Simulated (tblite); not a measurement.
# C3H7BrGe (SMILES [GeH3][C@@H]1C[C@H]1Br): IPEA1-xTB

Aim: the adiabatic electron affinity of C3H7BrGe at IPEA1-xTB, from 2 runs. The job is set up through a Python script.

Program for the calculation: tblite 0.8.0.

9 further runs of the same task are left out: 2 that didn't finish, 7 set aside as unsound or not needed.

## 1. The system as given

C3H7BrGe: 12 atoms, total charge 0, spin state singlet. SMILES: `[GeH3][C@@H]1C[C@H]1Br`. Geometry: a GFN2-xTB relaxation, a rough one for these elements and not checked as a minimum. The run starts from this shape.

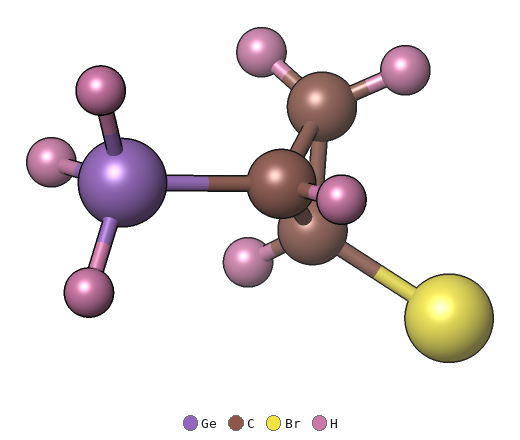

The structure, seen from a chosen angle (germanium purple, carbon brown, bromine yellow, hydrogen pink).

## 2. A geometry optimisation at IPEA1-xTB

start.xyz

```xyz
12

Ge    -1.166020     1.004260    -0.899090
C      0.119950     0.375290     0.433340
C      1.321320    -0.423290     0.003540
C      0.203690    -1.086980     0.725970
Br     0.483800    -1.671670     2.545660
H     -2.511080     1.221620    -0.290790
H     -1.284430    -0.024090    -1.977220
H     -0.705480     2.285120    -1.510520
H      0.276440     1.033210     1.280670
H      2.253170    -0.273320     0.529720
H      1.445330    -0.654550    -1.046420
H     -0.436710    -1.785600     0.205130
```

calc.py

```python
import json
import numpy as np
from tblite.interface import Calculator
from tblite.interface import symbols_to_numbers
from scipy.optimize import minimize

symbols = list(map(str, np.loadtxt("start.xyz", skiprows=2, usecols=0, dtype=str, ndmin=1)))
numbers = np.array(symbols_to_numbers(symbols))
positions = np.loadtxt("start.xyz", skiprows=2, usecols=(1, 2, 3), ndmin=2) / 0.529177210903

calc = Calculator("IPEA1-xTB", numbers, positions, charge=0, uhf=0)
calc.set("verbosity", 0)
last, frames, energies, grads = [None], [], [], []

def fun(x):
    calc.update(x.reshape(-1, 3))
    last[0] = calc.singlepoint(last[0])
    return float(last[0].get('energy')), last[0].get('gradient').ravel()

def show(x):
    e, g = fun(x)
    frames.append(x.reshape(-1, 3).tolist())
    energies.append(e)
    grads.append(g.reshape(-1, 3).tolist())
    print(f"{len(energies) - 1:4d} {e:16.9f} {np.abs(g).max():12.3e} {np.linalg.norm(g):12.3e}")

print("step      energy/Eh       max grad     grad norm")
show(positions.ravel())
opt = minimize(fun, positions.ravel(), jac=True, method="BFGS", callback=show, options={"gtol": 0.0003, "maxiter": 500})
print("converged:", opt.success, "-", opt.message)
fun(opt.x)
sp = last[0]
final = opt.x.reshape(-1, 3)
print("final geometry (angstrom)")
for s, p in zip(symbols, final * 0.529177210903):
    print(f"{s:<2} {p[0]:12.6f} {p[1]:12.6f} {p[2]:12.6f}")
print(f"Energy: {sp.get('energy') * 627.5095:.8f} kcal/mol")
eps = np.atleast_2d(sp.get("orbital-energies")) * 27.211386
occ = np.atleast_2d(sp.get("orbital-occupations"))
filled = occ.sum(axis=0) if eps.shape[0] == 1 else occ[0]
homo = np.nonzero(filled > 0.5)[0].max()
print(f"HOMO {eps[0, homo]:.4f} eV")
if homo + 1 < eps.shape[1]:
    print(f"LUMO {eps[0, homo + 1]:.4f} eV, gap {eps[0, homo + 1] - eps[0, homo]:.4f} eV")
mu = sp.get("dipole") * 2.541746
print(f"dipole: {np.linalg.norm(mu):.4f} D, components " + " ".join(f"{c:.4f}" for c in mu))
q = sp.get("charges")
print("Charges:", " ".join(f"{s}{i + 1}={c:+.4f}" for i, (s, c) in enumerate(zip(symbols, q))))
out = {k: np.asarray(sp.get(k)).tolist() for k in ("energy", "gradient", "charges", "dipole", "orbital-energies", "orbital-occupations")}
out.update(symbols=symbols, positions=(positions * 0.529177210903).tolist(), final=final.tolist(), frames=frames, step_energies=energies, grads=grads, success=bool(opt.success))
json.dump(out, open("results.json", "w"))
```

Command:

```bash
$ python calc.py
```

The log of the run:

```text
step      energy/Eh       max grad     grad norm
   0    -17.274821319    1.563e-02    3.455e-02
   1    -17.275588633    7.391e-03    1.769e-02
   2    -17.275970694    5.419e-03    1.249e-02
   3    -17.276204301    4.783e-03    1.126e-02
   4    -17.276407079    2.995e-03    9.388e-03
   5    -17.276530758    3.090e-03    7.886e-03
   6    -17.276634059    3.150e-03    7.098e-03
   7    -17.276714807    2.813e-03    6.468e-03
   8    -17.276778766    2.142e-03    5.749e-03
   9    -17.276832084    2.695e-03    5.174e-03
  10    -17.276875972    2.079e-03    4.449e-03
  11    -17.276903166    1.490e-03    3.266e-03
  12    -17.276916335    9.858e-04    2.138e-03
  13    -17.276922402    6.714e-04    1.562e-03
  14    -17.276925973    5.310e-04    1.295e-03
  15    -17.276928526    4.162e-04    1.124e-03
  16    -17.276930574    4.636e-04    1.054e-03
  17    -17.276932580    4.562e-04    1.059e-03
  18    -17.276934497    4.136e-04    1.004e-03
  19    -17.276935983    3.291e-04    8.108e-04
  20    -17.276936882    2.291e-04    5.944e-04
converged: True - Optimization terminated successfully.
final geometry (angstrom)
Ge    -1.158811     1.015871    -0.885116
C      0.117266     0.387427     0.457977
C      1.327501    -0.438283     0.012989
C      0.204315    -1.100292     0.724182
Br     0.516307    -1.646178     2.523274
H     -2.531493     1.240194    -0.344888
H     -1.304066     0.012688    -1.977062
H     -0.757652     2.292646    -1.545578
H      0.291614     1.029666     1.324860
H      2.258057    -0.305490     0.548179
H      1.460116    -0.675286    -1.042624
H     -0.423172    -1.812964     0.203797
Energy: -10841.44202451 kcal/mol
HOMO -11.9390 eV
LUMO -6.7797 eV, gap 5.1593 eV
dipole: 1.6734 D, components 1.4547 -0.4149 -0.7155
Charges: Ge1=-0.4113 C2=+0.0068 C3=-0.0253 C4=+0.0248 Br5=-0.0546 H6=+0.0574 H7=+0.0513 H8=+0.0565 H9=+0.0888 H10=+0.0580 H11=+0.0685 H12=+0.0791
```

It took 0.85 s on 1 thread of Intel Xeon Platinum 8488C (Sapphire Rapids), shared host.

Steps, from the record of the run:

| step | energy from the first frame kept (eV) | largest force (eV/Å) |
| --- | --- | --- |
| 0 | 0.0000 | 1.0293 |
| 1 | -0.0209 | 0.4744 |
| 2 | -0.0313 | 0.3328 |
| 3 | -0.0376 | 0.3088 |
| 4 | -0.0432 | 0.1667 |
| 5 | -0.0465 | 0.1631 |
| 6 | -0.0493 | 0.1732 |
| 7 | -0.0515 | 0.1638 |
| 8 | -0.0533 | 0.1278 |
| 9 | -0.0547 | 0.1471 |
| 10 | -0.0559 | 0.1139 |
| 11 | -0.0566 | 0.0960 |
| 12 | -0.0570 | 0.0540 |
| 13 | -0.0572 | 0.0406 |
| 14 | -0.0573 | 0.0370 |
| 15 | -0.0573 | 0.0280 |
| 16 | -0.0574 | 0.0257 |
| 17 | -0.0575 | 0.0248 |
| 18 | -0.0575 | 0.0272 |
| 19 | -0.0575 | 0.0218 |
| 20 | -0.0576 | 0.0119 |

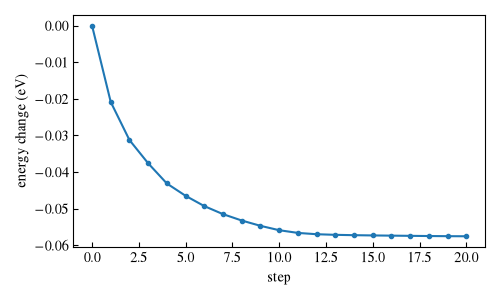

Energy along the run.

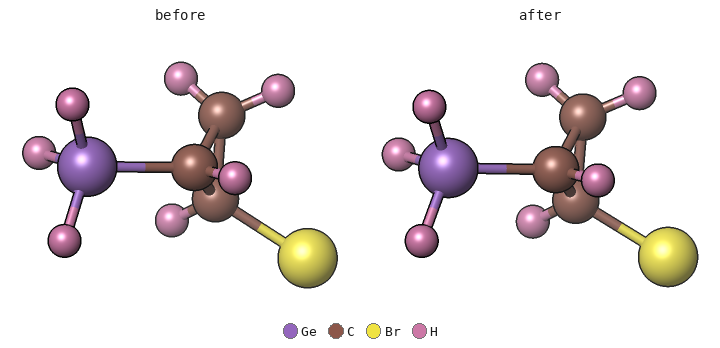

Before and after, at one scale.

After the run. Bond lengths: Ge1–C2 1.956 Å, C2–C3 1.531 Å, C2–C4 1.514 Å, C3–C4 1.485 Å, C4–Br5 1.906 Å, Ge1–H6 1.492 Å, Ge1–H7 1.490 Å, Ge1–H8 1.492 Å, C2–H9 1.093 Å, C3–H10 1.082 Å, C3–H11 1.090 Å, C4–H12 1.083 Å. Some angles: Ge1–C2–C3 119.3°, Ge1–C2–C4 118.3°, C3–C2–C4 58.4°, C2–C3–C4 60.2°, C2–C4–C3 61.4°, C2–C4–Br5 117.2°, C3–C4–Br5 117.1°, Ge1–C2–H9 117.4°, C3–C2–H9 114.9°, C4–C2–H9 115.4°.

## 3. The doublet anion

start.xyz is that of step 2.

calc.py

```python
# IPEA1-xTB geometry optimisation
import json
import numpy as np
from tblite.interface import Calculator
from tblite.interface import symbols_to_numbers
from scipy.optimize import minimize

symbols = list(map(str, np.loadtxt("start.xyz", skiprows=2, usecols=0, dtype=str, ndmin=1)))
numbers = np.array(symbols_to_numbers(symbols))
positions = np.loadtxt("start.xyz", skiprows=2, usecols=(1, 2, 3), ndmin=2) / 0.52917721

xtb = Calculator("IPEA1-xTB", numbers, positions, charge=-1, uhf=1)
xtb.set("verbosity", 0)
last, frames, energies, grads = [None], [], [], []

def fun(x):
    xtb.update(x.reshape(-1, 3))
    last[0] = xtb.singlepoint(last[0])
    return float(last[0].get('energy')), last[0].get('gradient').ravel()

def show(x):
    e, g = fun(x)
    frames.append(x.reshape(-1, 3).tolist())
    energies.append(e)
    grads.append(g.reshape(-1, 3).tolist())
    print(f"{len(energies) - 1:4d} {e:16.9f} {np.abs(g).max():12.3e} {np.linalg.norm(g):12.3e}")

print("step      energy/Eh       max grad     grad norm")
show(positions.ravel())
opt = minimize(fun, positions.ravel(), jac=True, method="BFGS", callback=show, options={"gtol": 0.0003, "maxiter": 500})
print("converged:", opt.success, "-", opt.message)
fun(opt.x)
res = last[0]
final = opt.x.reshape(-1, 3)
print("final geometry (angstrom)")
for s, p in zip(symbols, final * 0.529177210903):
    print(f"{s:<2} {p[0]:12.6f} {p[1]:12.6f} {p[2]:12.6f}")
print(f"Total energy: {res.get('energy') * 2625.4996:.8f} kJ/mol")
eps = np.atleast_2d(res.get("orbital-energies")) * 27.211386
occ = np.atleast_2d(res.get("orbital-occupations"))
filled = occ.sum(axis=0) if eps.shape[0] == 1 else occ[0]
homo = np.nonzero(filled > 0.5)[0].max()
print("  MO   occupation   energy/eV")
for i in range(max(0, homo - 4), min(eps.shape[1], homo + 5)):
    print(f"{i + 1:4d} {filled[i]:10.4f} {eps[0, i]:12.4f}")
mu = res.get("dipole") * 2.541746
print(f"dipole: {np.linalg.norm(mu):.4f} D, components " + " ".join(f"{c:.4f}" for c in mu))
q = res.get("charges")
print("Charges:", " ".join(f"{s}{i + 1}={c:+.4f}" for i, (s, c) in enumerate(zip(symbols, q))))
out = {k: np.asarray(res.get(k)).tolist() for k in ("energy", "gradient", "charges", "dipole", "orbital-energies", "orbital-occupations")}
out.update(symbols=symbols, positions=(positions * 0.529177210903).tolist(), final=final.tolist(), frames=frames, step_energies=energies, grads=grads, success=bool(opt.success))
json.dump(out, open("results.json", "w"))
```

Command:

```bash
$ python calc.py
```

The log of the run:

```text
step      energy/Eh       max grad     grad norm
   0    -17.440172455    1.432e-02    2.903e-02
   1    -17.440760880    6.190e-03    1.684e-02
   2    -17.441175340    3.833e-03    1.167e-02
   3    -17.441375999    4.355e-03    1.176e-02
   4    -17.441680629    4.357e-03    1.283e-02
   5    -17.442035893    5.723e-03    1.426e-02
   6    -17.442404119    6.843e-03    1.477e-02
   7    -17.442757404    5.968e-03    1.450e-02
   8    -17.443112039    4.759e-03    1.460e-02
   9    -17.443505299    6.986e-03    1.493e-02
  10    -17.443870475    6.232e-03    1.345e-02
  11    -17.444146914    3.555e-03    1.096e-02
  12    -17.444357410    3.582e-03    1.047e-02
  13    -17.444652298    4.281e-03    1.263e-02
  14    -17.449750136    2.965e-02    6.007e-02
  15    -17.449869613    3.123e-02    6.283e-02
  16    -17.454033465    2.802e-02    6.225e-02
  17    -17.459383530    1.785e-02    4.962e-02
  18    -17.461970560    1.249e-02    3.380e-02
  19    -17.464441542    1.256e-02    2.466e-02
  20    -17.465251572    1.081e-02    2.103e-02
  21    -17.466020872    7.287e-03    1.820e-02
  22    -17.466639554    6.752e-03    1.714e-02
  23    -17.467161635    8.035e-03    1.630e-02
  24    -17.467617757    8.790e-03    1.607e-02
  25    -17.468062660    6.057e-03    1.533e-02
  26    -17.468468394    5.744e-03    1.336e-02
  27    -17.468730087    5.020e-03    1.055e-02
  28    -17.468898521    3.376e-03    8.620e-03
  29    -17.469021779    2.730e-03    8.302e-03
  30    -17.469146450    3.830e-03    8.739e-03
  31    -17.469287000    4.665e-03    8.627e-03
  32    -17.469405303    4.143e-03    7.478e-03
  33    -17.469489568    3.074e-03    6.638e-03
  34    -17.469565900    3.600e-03    6.808e-03
  35    -17.469658378    3.326e-03    7.562e-03
  36    -17.469767029    4.079e-03    7.748e-03
  37    -17.469863370    3.234e-03    6.693e-03
  38    -17.469931123    2.807e-03    5.753e-03
  39    -17.469989279    2.394e-03    5.915e-03
  40    -17.470064829    3.149e-03    6.879e-03
  41    -17.470165914    4.235e-03    7.885e-03
  42    -17.470286333    3.666e-03    8.427e-03
  43    -17.470422065    3.744e-03    8.860e-03
  44    -17.470576358    4.198e-03    9.462e-03
  45    -17.470742306    4.340e-03    9.641e-03
  46    -17.470889927    4.892e-03    8.106e-03
  47    -17.470984638    3.299e-03    5.778e-03
  48    -17.471033403    2.130e-03    4.675e-03
  49    -17.471069727    2.040e-03    4.450e-03
  50    -17.471105033    1.840e-03    4.513e-03
  51    -17.471134729    1.678e-03    4.040e-03
  52    -17.471161873    1.533e-03    4.005e-03
  53    -17.471194558    1.947e-03    4.354e-03
  54    -17.471237103    2.253e-03    4.738e-03
  55    -17.471279275    1.877e-03    4.119e-03
  56    -17.471305118    1.373e-03    2.691e-03
  57    -17.471315374    7.825e-04    1.765e-03
  58    -17.471319928    6.063e-04    1.458e-03
  59    -17.471323663    5.412e-04    1.388e-03
  60    -17.471327624    5.442e-04    1.439e-03
  61    -17.471331836    7.343e-04    1.423e-03
  62    -17.471335442    6.175e-04    1.235e-03
  63    -17.471337730    3.119e-04    9.635e-04
  64    -17.471339183    3.804e-04    9.125e-04
  65    -17.471340950    5.736e-04    1.094e-03
  66    -17.471343818    7.147e-04    1.402e-03
  67    -17.471348417    7.722e-04    1.716e-03
  68    -17.471354959    6.905e-04    1.789e-03
  69    -17.471359642    5.219e-04    1.514e-03
  70    -17.471363448    5.653e-04    1.386e-03
  71    -17.471367454    5.728e-04    1.657e-03
  72    -17.471374001    8.430e-04    2.197e-03
  73    -17.471384667    1.142e-03    2.725e-03
  74    -17.471400186    1.322e-03    2.865e-03
  75    -17.471411394    9.366e-04    2.060e-03
  76    -17.471416674    4.873e-04    1.141e-03
  77    -17.471418743    4.184e-04    9.871e-04
  78    -17.471420456    4.004e-04    1.100e-03
  79    -17.471423287    5.396e-04    1.249e-03
  80    -17.471427586    6.536e-04    1.280e-03
  81    -17.471431187    5.106e-04    1.001e-03
  82    -17.471432602    2.630e-04    7.061e-04
converged: True - Optimization terminated successfully.
final geometry (angstrom)
Ge    -1.006224     1.426990    -0.990480
C      0.284962     0.385272     0.538115
C      1.398232    -0.530515     0.098091
C      0.161893    -1.082754     0.733927
Br     0.358991    -1.794893     2.513364
H     -2.275130     1.120790    -0.253500
H     -1.022045     0.207375    -1.863397
H     -1.763931     2.279918    -2.071817
H      0.504008     0.983438     1.422656
H      2.318631    -0.556090     0.671415
H      1.550692    -0.735169    -0.960206
H     -0.510100    -1.704364     0.161821
Total energy: -45871.23930684 kJ/mol
  MO   occupation   energy/eV
  12     2.0000      -9.4082
  13     2.0000      -8.8318
  14     2.0000      -8.3731
  15     2.0000      -8.2009
  16     1.0000      -5.0979
  17     0.0000      -2.8357
  18     0.0000      -2.4360
  19     0.0000      -0.5358
  20     0.0000       0.2687
dipole: 7.4074 D, components 4.3376 -5.6628 1.9966
Charges: Ge1=-0.9297 C2=-0.0219 C3=-0.0434 C4=+0.0070 Br5=-0.1313 H6=+0.0173 H7=+0.0168 H8=-0.0079 H9=+0.0270 H10=+0.0052 H11=+0.0246 H12=+0.0363
```

It took 1.8 s on 1 thread of Intel Xeon Platinum 8488C (Sapphire Rapids), shared host.

Steps, from the record of the run:

| step | energy from the first frame kept (eV) | largest force (eV/Å) |
| --- | --- | --- |
| 0 | 0.0000 | 0.9737 |
| 4 | -0.0410 | 0.3102 |
| 8 | -0.0800 | 0.2819 |
| 12 | -0.1139 | 0.2420 |
| 16 | -0.3772 | 1.6434 |
| 20 | -0.6824 | 0.5902 |
| 24 | -0.7468 | 0.4757 |
| 28 | -0.7817 | 0.2175 |
| 32 | -0.7955 | 0.2140 |
| 36 | -0.8053 | 0.2103 |
| 40 | -0.8134 | 0.1674 |
| 44 | -0.8273 | 0.2331 |
| 48 | -0.8398 | 0.1467 |
| 52 | -0.8433 | 0.0941 |
| 56 | -0.8472 | 0.0935 |
| 60 | -0.8478 | 0.0323 |
| 64 | -0.8481 | 0.0232 |
| 68 | -0.8485 | 0.0474 |
| 72 | -0.8490 | 0.0598 |
| 76 | -0.8502 | 0.0282 |
| 80 | -0.8505 | 0.0409 |
| 82 | -0.8506 | 0.0169 |

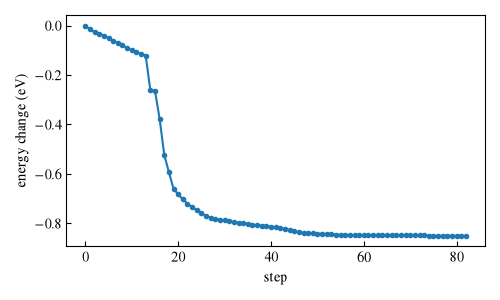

Energy along the run.

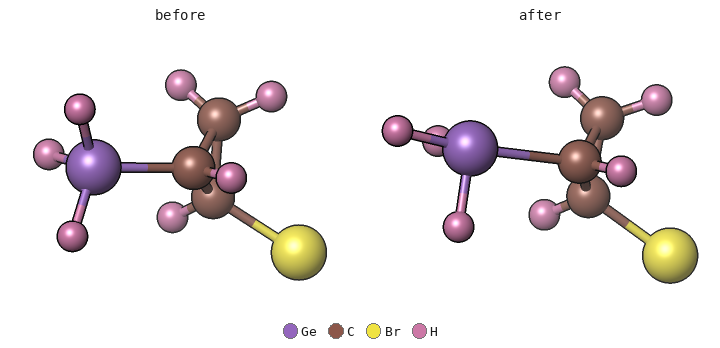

Before and after, at one scale.

After the run. Bond lengths: Ge1–C2 2.256 Å, C2–C3 1.507 Å, C2–C4 1.486 Å, C3–C4 1.496 Å, C4–Br5 1.927 Å, Ge1–H6 1.499 Å, Ge1–H7 1.500 Å, Ge1–H8 1.572 Å, C2–H9 1.090 Å, C3–H10 1.085 Å, C3–H11 1.089 Å, C4–H12 1.079 Å. Some angles: Ge1–C2–C3 120.4°, Ge1–C2–C4 119.9°, C3–C2–C4 60.0°, C2–C3–C4 59.3°, C2–C4–C3 60.7°, C2–C4–Br5 118.6°, C3–C4–Br5 116.4°, Ge1–C2–H9 114.3°, C3–C2–H9 115.0°, C4–C2–H9 116.9°.

## 4. What came out

At IPEA1-xTB:

```
                                                              quantity         value
                             singlet C3H7BrGe: total energy at the end  -17.27694 Eh
                                       singlet C3H7BrGe: dipole moment        1.67 D
                                         singlet C3H7BrGe: HOMO energy     -11.94 eV
                                         singlet C3H7BrGe: LUMO energy      -6.78 eV
                                       singlet C3H7BrGe: HOMO–LUMO gap       5.16 eV
                                doublet anion: total energy at the end  -17.47143 Eh
                  doublet anion: HOMO energy (as the program lists it)      -5.10 eV
                  doublet anion: LUMO energy (as the program lists it)      -2.84 eV
adiabatic electron affinity (to the doublet anion, no zero-point term)      5.292 eV
```

**Reading.** No empirical shift is applied, and without it xTB methods put this difference several eV too high. The adiabatic electron affinity (to the doublet anion, no zero-point term) is 5.29 eV (122 kcal/mol). The optimisation (singlet C3H7BrGe) took 20 steps and changed the energy by -0.058 eV. Mulliken charges (singlet C3H7BrGe) run from -0.41 on Ge1 to +0.09 on H9. The optimisation (doublet anion) took 82 steps and changed the energy by -0.851 eV. Mulliken charges (doublet anion) run from -0.93 on Ge1 to +0.04 on H12.
